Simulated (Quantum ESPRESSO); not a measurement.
# Relaxation of cell and atoms, with input and output: PtB5 (part 1 of 2)

The run: relaxation of cell and atoms of PtB5 (6 atoms in the cell). Method and program: Kohn-Sham DFT of a periodic cell, WC, PseudoDojo 0.5 SR PBE standard, no spin polarisation (Quantum ESPRESSO 7.5).

The structure was made by swapping elements on the sites of another compound; it need not be a known phase.

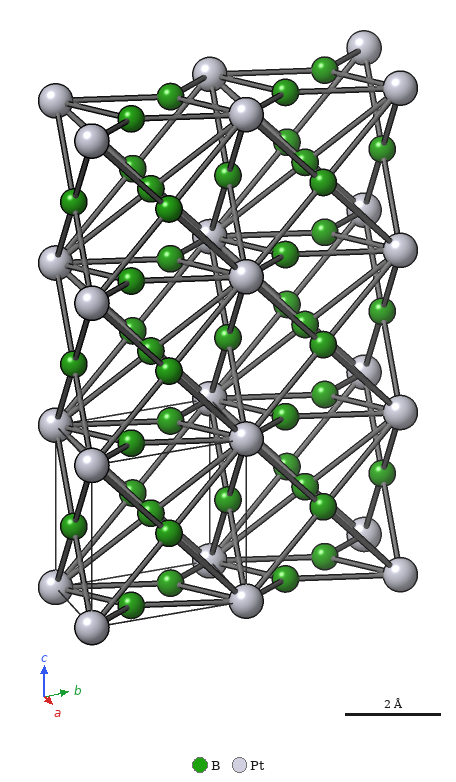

*The input geometry (ball-and-stick view of the cell of the calculation, repeated 1 × 2 × 3, seen slightly off an axis). An atom can appear more than once, as a periodic image.*

## Key numbers

- outcome: converged
- space group (tolerance 0.01 Å): P6/mmm (191)
- electrons treated: 33
- free energy: −3944.3162 eV
- Fermi energy: 15.700 eV
- gap on the k-point mesh: none (metallic)
- pressure: −1.97 GPa
- final volume: 49.07 Å³
- largest force (length of the vector) at the end: under 0.001 eV/Å
- final cell: a = 4.428 Å, b = 4.428 Å, c = 2.890 Å, α = 90.00°, β = 90.00°, γ = 120.00°
- hardware: 1 thread of Intel Xeon (Granite Rapids), 16 GiB of memory available, shared host
- wall time: 2.5 min
- peak memory: 0.13 GiB

Settings chosen away from the usual ones: conv_thr set to 1e-06; press set to -20.0. Further notes kept with the run: potentials made for another functional. Points of doubt noted for this run: coarse mesh; potentials made for another functional. Spin–orbit coupling is left out, which matters for Pt.

## The input
```
&CONTROL
  calculation = 'vc-relax'
  prefix = 'pwscf'
  outdir = './tmp'
  pseudo_dir = './pseudo'
  tprnfor = .true.
  tstress = .true.
  disk_io = 'low'
  nstep = 40
  forc_conv_thr = 0.0004
  etot_conv_thr = 1d-05
/
&SYSTEM
  ibrav = 0
  nat = 6
  ntyp = 2
  ecutwfc = 84
  nbnd = 24
  input_dft = 'wc'
  occupations = 'smearing'
  smearing = 'mp'
  degauss = 0.00367493
/
&ELECTRONS
  conv_thr = 1d-06
  electron_maxstep = 120
  mixing_beta = 0.5
/
&IONS
  ion_dynamics = 'bfgs'
/
&CELL
  cell_dynamics = 'bfgs'
  press = -20
  press_conv_thr = 0.3
/
ATOMIC_SPECIES
B     10.8100 B.upf
Pt   195.0840 Pt.upf
CELL_PARAMETERS bohr
   8.0929312936    0.0000000000    0.0000000000
  -4.0464656563    7.0086840922    0.0000000000
   0.0000000000    0.0000000000    6.6249572502
ATOMIC_POSITIONS bohr
B     -0.0000000468    4.6724560848    0.0000000000
B      4.0464656841    2.3362280074    0.0000000000
B      4.0464656468    0.0000000000    3.3124786251
B      2.0232328187    3.5043420461    3.3124786251
B     -2.0232328281    3.5043420461    3.3124786251
Pt     0.0000000000    0.0000000000    0.0000000000
K_POINTS automatic
5 5 6 0 0 0
```

Run as:
```bash
OMP_NUM_THREADS=1 pw.x -in pw.in > pw.out
```

## Output
```
This program is part of the open-source Quantum ESPRESSO suite
     for quantum simulation of materials; please cite
         "P. Giannozzi et al., J. Phys.:Condens. Matter 21 395502 (2009);
         "P. Giannozzi et al., J. Phys.:Condens. Matter 29 465901 (2017);
         "P. Giannozzi et al., J. Chem. Phys. 152 154105 (2020);
          URL
     in publications or presentations arising from this work. More details at

     IMPORTANT: XC functional enforced from input :
     Exchange-correlation= WC
                           (   1   4  11   4   0   0   0)
     Any further DFT definition will be discarded
     Please, verify this is what you really want

     Message from routine setup:
     using ibrav=0 with symmetry is DISCOURAGED, use correct ibrav instead

     G-vector sticks info
     --------------------
     sticks:   dense  smooth     PW     G-vecs:    dense   smooth      PW
     Sum        1519    1519    433                39117    39117    6033

     Using Slab Decomposition

     bravais-lattice index     =            0
     lattice parameter (alat)  =       8.0929  a.u.
     unit-cell volume          =     375.7729 (a.u.)^3
     number of atoms/cell      =            6
     number of atomic types    =            2
     number of electrons       =        33.00
     number of Kohn-Sham states=           24
     kinetic-energy cutoff     =      84.0000  Ry
     charge density cutoff     =     336.0000  Ry
     scf convergence threshold =      1.0E-06
     mixing beta               =       0.5000
     number of iterations used =            8  plain     mixing
     energy convergence thresh.=      1.0E-05
     force convergence thresh. =      4.0E-04
     press convergence thresh. =      3.0E-01
     Exchange-correlation= WC
                           (   1   4  11   4   0   0   0)
     nstep                     =           40

     celldm(1)=   8.092931  celldm(2)=   0.000000  celldm(3)=   0.000000
     celldm(4)=   0.000000  celldm(5)=   0.000000  celldm(6)=   0.000000

     crystal axes: (cart. coord. in units of alat)
               a(1) = (   1.000000   0.000000   0.000000 )
               a(2) = (  -0.500000   0.866025   0.000000 )
               a(3) = (   0.000000   0.000000   0.818610 )

     reciprocal axes: (cart. coord. in units 2 pi/alat)
               b(1) = (  1.000000  0.577350 -0.000000 )
               b(2) = (  0.000000  1.154701  0.000000 )
               b(3) = (  0.000000 -0.000000  1.221582 )

     PseudoPot. # 1 for B  read from file:
     B.upf
     Pseudo is Norm-conserving + core correction, Zval =  3.0
     Generated using ONCVPSP code by D. R. Hamann
     Using radial grid of 1534 points,  4 beta functions with:
                l(1) =   0
                l(2) =   0
                l(3) =   1
                l(4) =   1

     PseudoPot. # 2 for Pt read from file:
     Pt.upf
     Pseudo is Norm-conserving + core correction, Zval = 18.0
     Generated using ONCVPSP code by D. R. Hamann
     Using radial grid of 1374 points,  8 beta functions with:
                l(1) =   0
                l(2) =   0
                l(3) =   1
                l(4) =   1
                l(5) =   2
                l(6) =   2
                l(7) =   3
                l(8) =   3

     atomic species   valence    mass     pseudopotential
     B                 3.00    10.81000     B ( 1.00)
     Pt               18.00   195.08400     Pt( 1.00)

     24 Sym. Ops., with inversion, found

   Cartesian axes

     site n.     atom                  positions (alat units)
         1        B      tau(   1) = (  -0.0000000   0.5773503   0.0000000  )
         2        B      tau(   2) = (   0.5000000   0.2886751   0.0000000  )
         3        B      tau(   3) = (   0.5000000   0.0000000   0.4093052  )
         4        B      tau(   4) = (   0.2500000   0.4330127   0.4093052  )
         5        B      tau(   5) = (  -0.2500000   0.4330127   0.4093052  )
         6        Pt     tau(   6) = (   0.0000000   0.0000000   0.0000000  )

     number of k points=    20  Methfessel-Paxton smearing, width (Ry)=  0.0037
                       cart. coord. in units 2pi/alat
        k(    1) = (   0.0000000   0.0000000   0.0000000), wk =   0.0133333
        k(    2) = (   0.0000000   0.0000000   0.2035971), wk =   0.0266667
        k(    3) = (   0.0000000   0.0000000   0.4071941), wk =   0.0266667
        k(    4) = (   0.0000000   0.0000000  -0.6107912), wk =   0.0133333
        k(    5) = (   0.0000000   0.2309401   0.0000000), wk =   0.0800000
        k(    6) = (   0.0000000   0.2309401   0.2035971), wk =   0.1600000
        k(    7) = (   0.0000000   0.2309401   0.4071941), wk =   0.1600000
        k(    8) = (   0.0000000   0.2309401  -0.6107912), wk =   0.0800000
        k(    9) = (   0.0000000   0.4618802   0.0000000), wk =   0.0800000
        k(   10) = (   0.0000000   0.4618802   0.2035971), wk =   0.1600000
        k(   11) = (   0.0000000   0.4618802   0.4071941), wk =   0.1600000
        k(   12) = (   0.0000000   0.4618802  -0.6107912), wk =   0.0800000
        k(   13) = (   0.2000000   0.3464102   0.0000000), wk =   0.0800000
        k(   14) = (   0.2000000   0.3464102   0.2035971), wk =   0.1600000
        k(   15) = (   0.2000000   0.3464102   0.4071941), wk =   0.1600000
        k(   16) = (   0.2000000   0.3464102  -0.6107912), wk =   0.0800000
        k(   17) = (   0.2000000   0.5773503   0.0000000), wk =   0.0800000
        k(   18) = (   0.2000000   0.5773503   0.2035971), wk =   0.1600000
        k(   19) = (   0.2000000   0.5773503   0.4071941), wk =   0.1600000
        k(   20) = (   0.2000000   0.5773503  -0.6107912), wk =   0.0800000

     Dense  grid:    39117 G-vectors     FFT dimensions: (  48,  48,  40)

     Initial potential from superposition of free atoms

     starting charge      32.9986, renormalised to      33.0000
     Starting wfcs are   30 randomized atomic wfcs

     Self-consistent Calculation

     iteration #  1     ecut=    84.00 Ry     beta= 0.50
     Davidson diagonalization with overlap
     ethr =  1.00E-02,  avg # of iterations =  2.9

     total energy              =    -289.07382655 Ry
     estimated scf accuracy    <       1.25207980 Ry

     iteration #  2     ecut=    84.00 Ry     beta= 0.50
     Davidson diagonalization with overlap
     ethr =  3.79E-03,  avg # of iterations =  2.0

     total energy              =    -289.58526757 Ry
     estimated scf accuracy    <       2.40318718 Ry

     iteration #  3     ecut=    84.00 Ry     beta= 0.50
     Davidson diagonalization with overlap
     ethr =  3.79E-03,  avg # of iterations =  2.0

     total energy              =    -289.75927955 Ry
     estimated scf accuracy    <       0.15434605 Ry

     iteration #  4     ecut=    84.00 Ry     beta= 0.50
     Davidson diagonalization with overlap
     ethr =  4.68E-04,  avg # of iterations =  2.0

     total energy              =    -289.78550167 Ry
     estimated scf accuracy    <       0.00241146 Ry

     iteration #  5     ecut=    84.00 Ry     beta= 0.50
     Davidson diagonalization with overlap
     ethr =  7.31E-06,  avg # of iterations =  7.5

     total energy              =    -289.78702145 Ry
     estimated scf accuracy    <       0.00061055 Ry

     iteration #  6     ecut=    84.00 Ry     beta= 0.50
     Davidson diagonalization with overlap
     ethr =  1.85E-06,  avg # of iterations =  2.8

     total energy              =    -289.78660003 Ry
     estimated scf accuracy    <       0.00125625 Ry

     iteration #  7     ecut=    84.00 Ry     beta= 0.50
     Davidson diagonalization with overlap
     ethr =  1.85E-06,  avg # of iterations =  2.0

     total energy              =    -289.78690091 Ry
     estimated scf accuracy    <       0.00045013 Ry

     iteration #  8     ecut=    84.00 Ry     beta= 0.50
     Davidson diagonalization with overlap
     ethr =  1.36E-06,  avg # of iterations =  1.0

     total energy              =    -289.78693629 Ry
     estimated scf accuracy    <       0.00001700 Ry

     iteration #  9     ecut=    84.00 Ry     beta= 0.50
     Davidson diagonalization with overlap
     ethr =  5.15E-08,  avg # of iterations =  2.4

     End of self-consistent calculation

          k = 0.0000 0.0000 0.0000 (  4969 PWs)   bands (ev):

   -85.3693 -39.6430 -39.6430 -39.3777  -1.4047   5.3029   5.8617   5.8617
     7.3607   7.8964   9.2280   9.2280  10.2899  10.2899  12.4711  12.9792
    12.9792  14.7469  15.7568  15.7568  16.4134  16.4416  18.0472  18.0473

          k = 0.0000 0.0000 0.2036 (  4879 PWs)   bands (ev):

   -85.3692 -39.6427 -39.6427 -39.3813  -1.1150   5.3024   5.4688   6.0133
     6.0133   8.6730   8.6730   9.3304  11.1175  11.1175  12.6832  12.6832
    12.9709  13.8617  14.8387  14.8387  16.4849  17.4937  17.4937  18.5659

          k = 0.0000 0.0000 0.4072 (  4861 PWs)   bands (ev):

   -85.3691 -39.6421 -39.6421 -39.3885  -0.2568   3.0367   5.8732   6.3710
     6.3710   8.1031   8.1031  10.6102  11.1815  11.7939  11.7939  12.5324
    12.5324  14.1732  14.1732  16.0350  16.0350  16.1320  17.2526  20.7604

          k = 0.0000 0.0000-0.6108 (  4868 PWs)   bands (ev):

   -85.3691 -39.6418 -39.6418 -39.3922   1.0623   1.2272   6.1350   6.5909
     6.5909   7.8972   7.8972  10.4437  11.2693  11.2693  11.3050  13.9521
    13.9521  14.0434  14.0434  14.5145  14.5145  16.4816  18.0811  21.6239

          k = 0.0000 0.2309 0.0000 (  4899 PWs)   bands (ev):

   -85.3693 -39.6436 -39.6432 -39.3776  -1.0278   3.5517   5.9503   7.3119
     7.3780   7.9821   8.5597   9.0946  10.1679  10.5613  12.5314  13.0056
    13.5084  13.7855  15.7898  16.0399  16.7081  16.9446  18.0783  18.5416

          k = 0.0000 0.2309 0.2036 (  4885 PWs)   bands (ev):

   -85.3692 -39.6433 -39.6429 -39.3812  -0.7448   3.7802   5.5262   6.1130
     7.4190   7.9467   8.6375   9.5920  10.4438  10.6642  11.9838  13.3075
    13.4565  14.5893  14.7010  15.6601  16.7007  17.8489  17.9565  18.8452

          k = 0.0000 0.2309 0.4072 (  4875 PWs)   bands (ev):

   -85.3691 -39.6427 -39.6423 -39.3885   0.0916   3.3183   4.4672   6.5432
     6.8573   7.7901   7.9863  10.4562  10.9021  11.3513  11.4799  12.5737
    13.4559  13.8419  14.3338  16.0670  17.2188  17.4321  18.2664  20.5415

          k = 0.0000 0.2309-0.6108 (  4878 PWs)   bands (ev):

   -85.3691 -39.6424 -39.6420 -39.3921   1.2946   1.6438   5.3159   5.8131
     6.9214   7.5728   7.8637  10.7372  11.5320  11.7025  11.8843  11.9800
    12.6794  13.1845  14.6804  15.3938  16.4502  18.2946  19.7890  21.3735

          k = 0.0000 0.4619 0.0000 (  4884 PWs)   bands (ev):

   -85.3693 -39.6446 -39.6435 -39.3775   0.0138   1.7718   6.1048   6.2500
     7.4817   8.6295   8.8990   9.9882  10.0680  10.4957  12.0430  12.4404
    14.1921  14.5959  15.4852  16.1853  16.4936  17.5845  17.8213  18.9018

          k = 0.0000 0.4619 0.2036 (  4901 PWs)   bands (ev):

   -85.3692 -39.6443 -39.6432 -39.3811   0.2717   2.0286   6.1294   6.2664
     6.6154   7.7896   8.8333   9.5398   9.8091  11.0422  11.9865  13.8347
    14.2786  14.8644  15.2827  15.6607  16.9877  17.7402  17.8043  19.4002

          k = 0.0000 0.4619 0.4072 (  4883 PWs)   bands (ev):

   -85.3691 -39.6436 -39.6426 -39.3884   1.0217   2.7714   4.2169   5.8561
     6.7194   7.4933   8.3626   9.5279   9.7256  11.0086  12.0660  13.3568
    13.7887  15.1215  15.3675  17.4299  17.8628  18.5426  18.6098  19.2270

          k = 0.0000 0.4619-0.6108 (  4904 PWs)   bands (ev):

   -85.3690 -39.6433 -39.6423 -39.3920   1.8964   2.7953   3.9067   4.3878
     7.1852   7.8210   8.4315   9.0087   9.7784  11.2487  11.5824  12.9873
    13.4980  15.4236  15.9746  16.2344  18.9029  19.1093  19.5292  19.5334

          k = 0.2000 0.3464 0.0000 (  4886 PWs)   bands (ev):

   -85.3693 -39.6442 -39.6436 -39.3775  -0.3134   2.3955   4.9475   7.5125
     7.7727   8.6774   8.7198   9.4863   9.6020  11.3186  11.9552  12.3117
    14.0201  14.7229  14.9715  15.9164  16.0263  17.6082  18.5702  19.5889

          k = 0.2000 0.3464 0.2036 (  4872 PWs)   bands (ev):

   -85.3692 -39.6439 -39.6433 -39.3812  -0.0453   2.6353   5.1411   6.0833
     7.9642   8.0089   8.6907   9.1753  10.1867  10.8343  12.3077  12.8977
    13.8882  14.8701  15.0162  16.2832  17.3450  17.4844  17.6592  19.5532

          k = 0.2000 0.3464 0.4072 (  4881 PWs)   bands (ev):

   -85.3691 -39.6433 -39.6426 -39.3884   0.7414   3.3399   3.8661   6.0701
     6.2422   7.9883   8.5040   9.2289  10.5180  10.8353  12.4396  12.7536
    13.3431  14.8387  16.0165  16.0259  17.7338  18.2755  18.5001  19.9016

          k = 0.2000 0.3464-0.6108 (  4886 PWs)   bands (ev):

   -85.3690 -39.6430 -39.6423 -39.3920   1.7421   2.4315   4.1964   4.9802
     7.0719   7.1539   8.4225   9.2843  10.6556  11.5424  11.5537  13.1835
    13.4884  13.9522  15.4747  16.0629  17.9764  19.0306  19.9860  20.0663

          k = 0.2000 0.5774 0.0000 (  4894 PWs)   bands (ev):

   -85.3693 -39.6445 -39.6439 -39.3775   0.6993   1.2893   4.2044   7.7681
     8.0365   8.7961   8.8440   8.8516  10.6855  11.7187  11.8110  12.4132
    14.2062  14.3126  14.8151  15.4375  16.3350  16.5127  18.0207  19.7521

          k = 0.2000 0.5774 0.2036 (  4900 PWs)   bands (ev):

   -85.3692 -39.6442 -39.6436 -39.3811   0.9335   1.5483   4.5099   6.6002
     7.3331   8.4268   8.8090   8.9482  10.2847  11.1854  12.3986  13.5971
    14.0218  14.8204  15.0921  15.4914  16.4952  17.5483  18.2255  19.3067

          k = 0.2000 0.5774 0.4072 (  4893 PWs)   bands (ev):

   -85.3691 -39.6436 -39.6430 -39.3884   1.6108   2.3065   4.7519   5.1140
     5.7106   8.1412   8.7935   9.2322   9.9470  10.7081  11.7958  13.4966
    14.6898  15.3211  16.0486  16.6852  17.8610  18.5171  18.6911  18.8725

          k = 0.2000 0.5774-0.6108 (  4878 PWs)   bands (ev):

   -85.3690 -39.6433 -39.6427 -39.3920   2.3283   3.2554   3.5961   3.9574
     6.6464   6.9505   9.1401   9.4095   9.6815  10.4861  11.5511  13.7806
    14.7530  14.9308  16.8433  17.0315  17.3193  18.6834  18.7772  19.5812

     the Fermi energy is    13.8108 ev

!    total energy              =    -289.78693940 Ry
     estimated scf accuracy    <       0.00000014 Ry
     smearing contrib. (-TS)   =      -0.00007901 Ry
     internal energy E=F+TS    =    -289.78686039 Ry

     The total energy is F=E-TS. E is the sum of the following terms:
     one-electron contribution =     -97.59177635 Ry
     hartree contribution      =      64.96367726 Ry
     xc contribution           =     -58.85450849 Ry
     ewald contribution        =    -198.30425282 Ry

     convergence has been achieved in   9 iterations

     Forces acting on atoms (cartesian axes, Ry/au):
```
